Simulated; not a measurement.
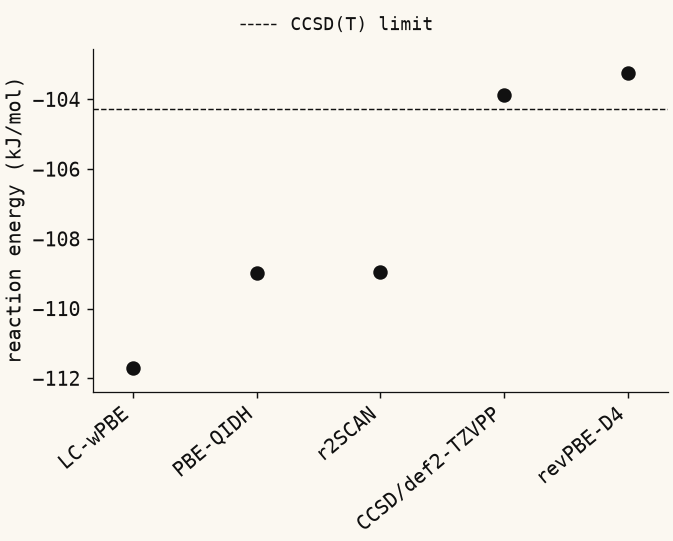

Electronic reaction energy of CH₃FSSe (FC(S)[SeH]) + SiHF₃ (F[SiH](F)F) → SiHSeF₃ (F[Si](F)(F)[SeH]) + CH₃FS (FCS) (SMILES in brackets) at several levels (functionals in def2-TZVPP unless a basis is named), isolated molecules at PBE0-D4 triple-zeta geometries, minima by their frequencies, no zero-point or thermal terms. The line is frozen-core CCSD(T) at the basis limit (MP2 extrapolated from triple and quadruple zeta, plus CCSD(T) less MP2 in a smaller set). PBE-QIDH holds a correlation term that converges slowly with the basis, so part of the distance to the limit is basis error. No dispersion term is added to LC-wPBE, PBE-QIDH and r2SCAN. The distance of CCSD/def2-TZVPP to the limit includes basis error.

**What range do the values span, the line included?**

From −111.7 kJ/mol (LC-wPBE) to −103.2 kJ/mol (revPBE-D4).

**Give the values.**

| level | kJ/mol | less CCSD(T) limit |
| --- | --- | --- |
| LC-wPBE | −111.7 | −7.4 |
| PBE-QIDH | −109.0 | −4.7 |
| r2SCAN | −109.0 | −4.7 |
| CCSD/def2-TZVPP | −103.9 | 0.4 |
| revPBE-D4 | −103.2 | 1.0 |
| CCSD(T) limit | −104.3 | 0.0 |

Caveats: no scalar relativity up to krypton; outer-core shells are correlated without core-valence functions, which makes the correlated values less sure.
